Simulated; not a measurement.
# Which band structure is which?

SnO₂, SnS₂ and SnSe₂ in single layers of one structure, each computed with PBE. They differ in one element alone, O, S and Se, which stand in one column of the periodic table. Each panel has its zero at its own valence-band top.

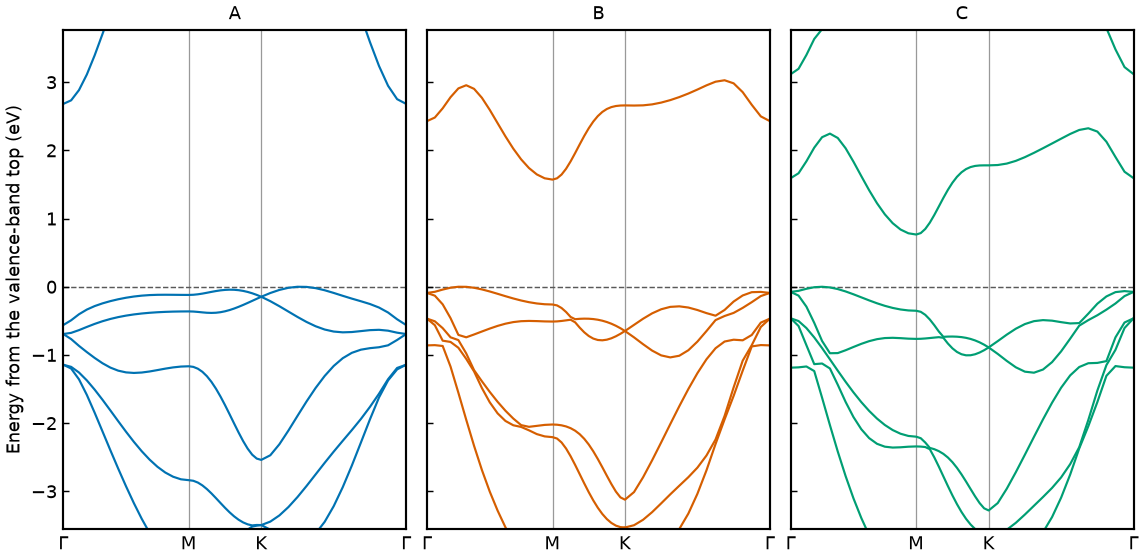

**Which panel shows which compound? The gap falls down the column in these runs.**

A is SnO₂, B is SnS₂ and C is SnSe₂.

| compound | a (Å) | gap on the path (eV) | kind | valence top | conduction bottom |
| --- | --- | --- | --- | --- | --- |
| SnO₂ | 3.22 | 2.68 | indirect | between K and Γ (about 25 % of the way from K) | Γ |
| SnS₂ | 3.67 | 1.57 | indirect | between Γ and M (about 25 % of the way from Γ) | M |
| SnSe₂ | 3.83 | 0.77 | indirect | between Γ and M (about 25 % of the way from Γ) | M |

All three gaps are indirect on this path. Spin–orbit coupling is left out, which matters most for the heaviest of them.

What the underlying runs cost (SCF, bands and DOS, PBE-D3(BJ), 3 atoms, cutoff 420 eV), on shared hosts:

| formula | k-mesh | hardware | wall time |
| --- | --- | --- | --- |
| SnO2 | 18×18×1 | 2 threads of Arm Neoverse V1 | 11 s |
| SnS2 | 18×18×1 | 2 threads of AMD EPYC 9R45 (Zen 5) | 3.8 s |
| SnSe2 | 12×12×1 | 2 threads of Intel Xeon at 2.70GHz | 16 s |
